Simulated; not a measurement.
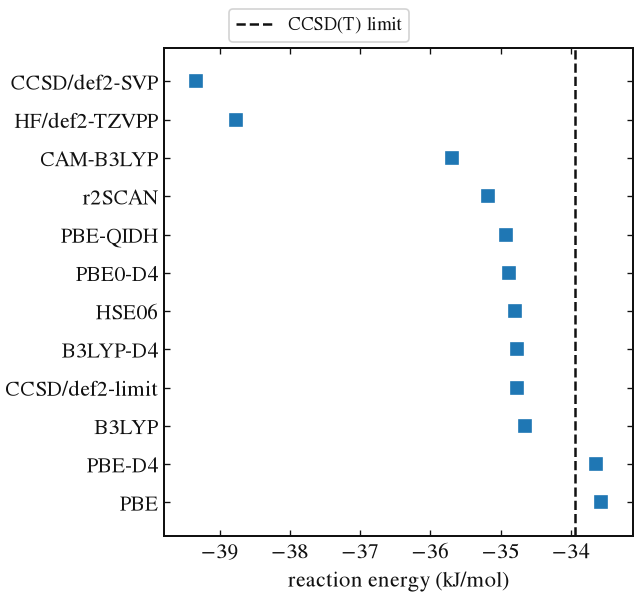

Electronic reaction energy of HfH₃SO₂Cl ([OH][Hf]([OH])([SH])[Cl]) + CH₄ClNSi (Cl[SiH]1CN1) → HfH₂O₂Cl₂ ([OH][Hf]([OH])([Cl])[Cl]) + CH₅NSSi (S[SiH]1CN1) (SMILES in brackets) at several levels (functionals in def2-TZVPP unless a basis is named), isolated molecules at PBE0-D4 triple-zeta geometries, minima by their frequencies, no zero-point or thermal terms. The line is frozen-core CCSD(T) at the basis limit (MP2 extrapolated from triple and quadruple zeta, plus CCSD(T) less MP2 in a smaller set). PBE-QIDH holds a correlation term that converges slowly with the basis, so part of the distance to the limit is basis error. No dispersion term is added to CAM-B3LYP, r2SCAN, PBE-QIDH, HSE06, B3LYP and PBE. The distance of CCSD/def2-SVP to the limit includes basis error. Core potentials past Kr.

**What range do the values span, the line included?**

From −39.3 kJ/mol (CCSD/def2-SVP) to −33.6 kJ/mol (PBE).

**Give the values.**

```tsv
level	kJ/mol	less CCSD(T) limit
CCSD/def2-SVP	−39.3	−5.4
HF/def2-TZVPP	−38.8	−4.8
CAM-B3LYP	−35.7	−1.8
r2SCAN	−35.2	−1.2
PBE-QIDH	−34.9	−1.0
PBE0-D4	−34.9	−0.9
HSE06	−34.8	−0.9
B3LYP-D4	−34.8	−0.8
CCSD/def2-limit	−34.8	−0.8
B3LYP	−34.6	−0.7
PBE-D4	−33.6	0.3
PBE	−33.6	0.4
CCSD(T) limit	−33.9	0.0
```

Note: outer-core shells are correlated without core-valence functions, which makes the correlated values less sure; spin-orbit coupling is left out, and with Hf it can shift these values.
